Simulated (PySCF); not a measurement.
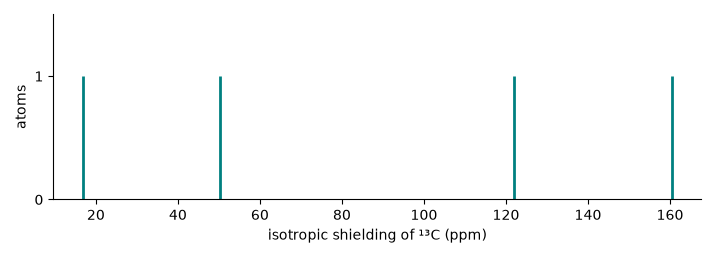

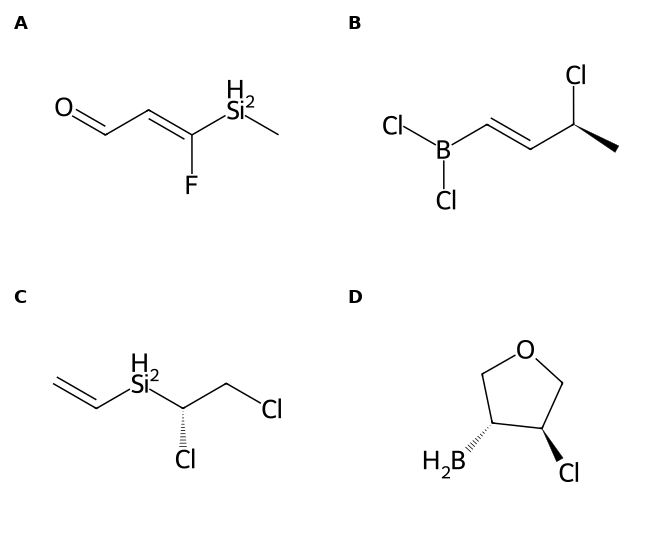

The sticks are computed shieldings of one of the molecules, for one fixed geometry (GFN2-xTB) with near-equal lines merged to their mean. Low shielding means a high chemical shift. Method: GIAO PBE0/pcSseg-1 NMR shielding, non-relativistic, gas phase (PySCF 2.14.0).

**Match the spectrum to a structure.**

B, `C[C@H](Cl)/C=C/B(Cl)Cl`. Its 4 C atoms give lines at 16.8, 50.2, 121.9, 160.4 ppm.

The geometry is semi-empirical. Around B, Si such bond lengths and angles can be off by a tenth of an ångström or more and by several degrees, and values that hang on the shape move with them.

Time and hardware: 4 timed runs behind this (PBE0/pcSseg-1 NMR shielding; inputs of 14 to 15 atoms) took 37 to 67 s of wall time each, on one thread of Arm Neoverse N1. The hosts were shared, so the times are rough.
